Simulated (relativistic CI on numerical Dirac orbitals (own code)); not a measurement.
# Run report: Mn³⁺, relativistic CI calculation

System: Mn³⁺.
Method: Dirac-Coulomb-Breit CI, KLI orbitals optimised for each configuration, model QED (radiative potential, 1s self-energy scaled to tabulated hydrogen-like ionisation energies), valence Slater integrals scaled by 0.9, one configuration in a parametric crystal field (relativistic CI on numerical Dirac orbitals, in-house).

**The input**
```
atom Mn  Z=25  charge=3  electrons=22
nucleus A=55  rms_radius_fm=3.7057
hamiltonian dirac-coulomb  breit=on  qed=on  c_scale=1
orbitals kli  potential=per-configuration
slater_scale 0.9
correlation none
mixing on
configurations
  [Ar] 3d4
end
crystal_field D3d 10Dq=14350 Dsigma=980 Dtau=330
```

Hardware: 1 CPU thread, shared host.

The program writes its results to a structured record and prints no log; tables and figures of this report are taken from that record.

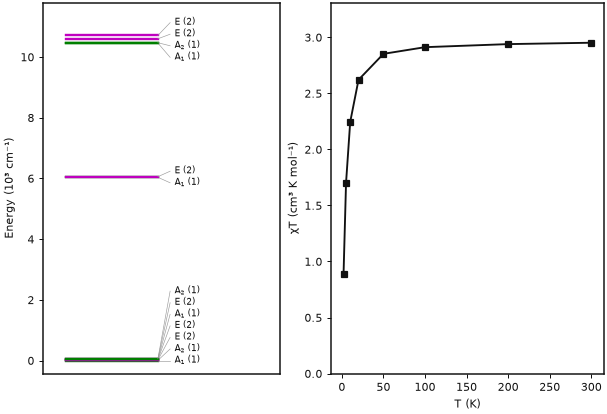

Fig. 1: Mn³⁺ (3d⁴) in a field of D3d symmetry with 10Dq = 14,350, Dσ = 980, Dτ = 330 cm⁻¹. Labels give the double-group representation and, in brackets, the degeneracy; the lowest 13 of 141 levels are drawn. One open-shell configuration in a parametric field without covalency; powder susceptibility by Van Vleck's formula. The ground level is A₁, a singlet, with total spin S = 2.00 (from expectation values). The next level lies at 5.6 cm⁻¹ (A₂). The field lowers the ground state by 8,930 cm⁻¹ against the free ion. χT is 0.891 cm³ K mol⁻¹ at 2 K, 2.85 at 50 K and 2.95 at 300 K, an effective moment of 4.86 μB at room temperature.

**Summary**

- outcome: converged
- levels computed: 141
